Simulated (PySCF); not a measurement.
# C5H8NOSi (SMILES N#C[C@H]1CCC[Si]1O) (doublet): what the fields show

Input file:

```
{"job": {"kind": "epr", "basis": "pcH-1"}, "charge": 0, "multiplicity": 2}
N      1.055326     2.479678    -1.127741
C      0.538573     1.906579    -0.277962
C     -0.011483     1.090894     0.750757
C     -1.304627     0.409284     0.289918
C     -0.938229    -0.738768    -0.650482
C      0.079781    -1.642734     0.046340
Si     1.218962    -0.413230     0.979681
O      2.663396    -0.144312     0.292140
H     -0.172148     1.699553     1.640856
H     -1.823460     0.012185     1.165209
H     -1.968777     1.120113    -0.207479
H     -1.831146    -1.297882    -0.936542
H     -0.499477    -0.320763    -1.560821
H      0.622657    -2.256057    -0.671341
H     -0.435004    -2.320750     0.725955
H      2.798057     0.425153    -0.469897
```

Launched as:

```sh
OMP_NUM_THREADS=1 python probes_run.py task.json out
```

Geometry: GFN2-xTB.

These are results of PySCF 2.14.0, density-fitted response routines, UKS B3LYP, pcH-1 on C H N O Si, non-relativistic, mean-field spin-orbit, GIAO, not measurements.

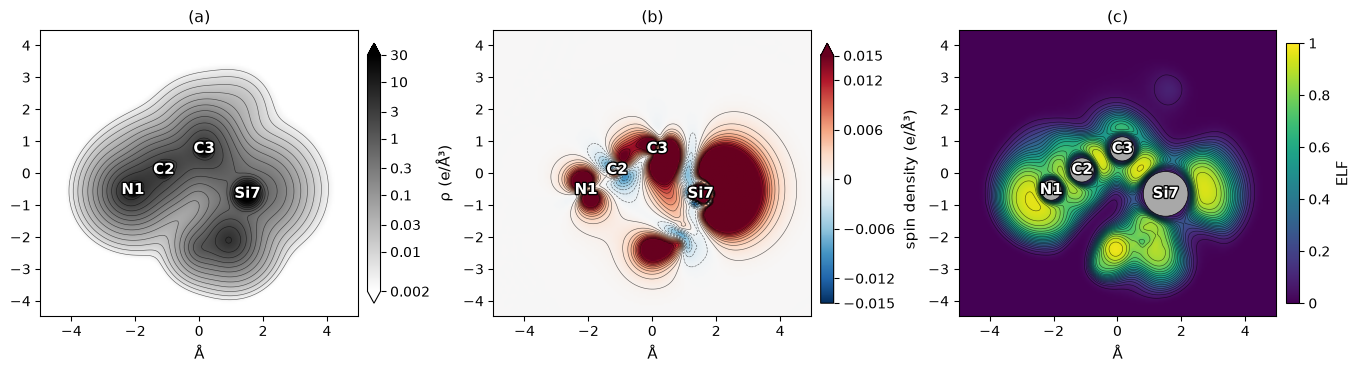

Figure 1. (a) total electron density; (b) spin density (α minus β); (c) ELF on the plane of atoms C2, C3 and Si7. Grey discs cover the atomic cores in the ELF map.

> Read the bonding off the picture.

The section cuts through N, C and Si sites.
C–N (1.15 Å): ρ is about 3.6 e/Å³ halfway; the ELF peaks at about 0.85 between the atoms; a multiple bond.
C–C (1.42 Å): ρ at the midpoint is about 1.9 e/Å³; the ELF peaks at about 0.95 between the atoms; localised, covalent bonding.
The ELF also peaks beside O8, N1 and Si7, away from the bonds: non-bonding electrons, paired or unpaired.
The unpaired spin (1 electron) lies mostly on Si7 (about 0.7) and C6 (about 0.1), in electrons by Hirshfeld's partition.

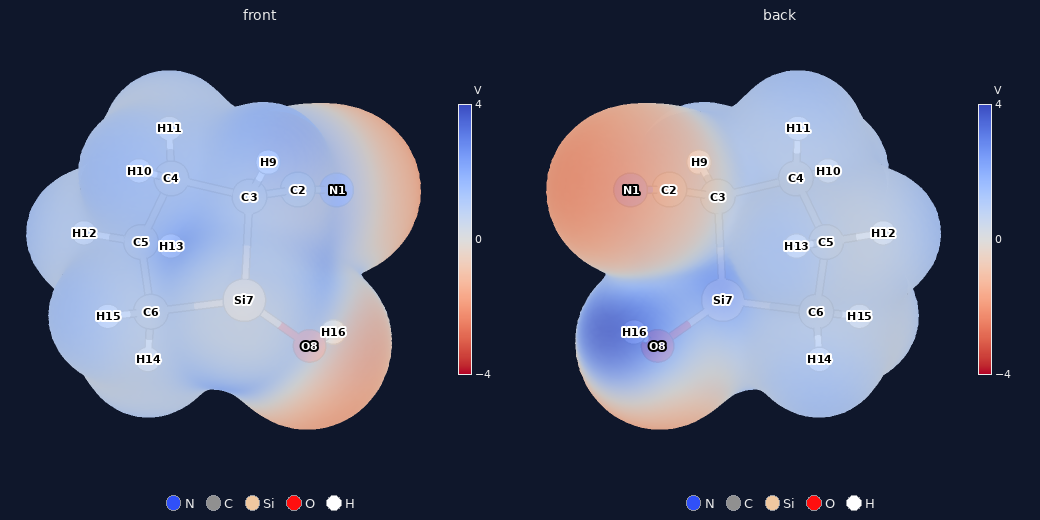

Figure 2. The molecular electrostatic potential painted on the density surface at 0.004 e/bohr³, seen from the front and from behind; the colour scale runs from red (negative) to blue (positive).

> Where is the surface potential most negative and most positive?

The most negative region (about −2.0 V) lies over N1, the most positive (about +3.0 V) over H16. N1 is a likely acceptor of a hydrogen bond.

The PySCF run behind this (16 atoms in its input) took 97 s of wall time on one thread of Arm Neoverse V2, with a peak memory of 0.97 GiB. The host was shared, so the time is rough.
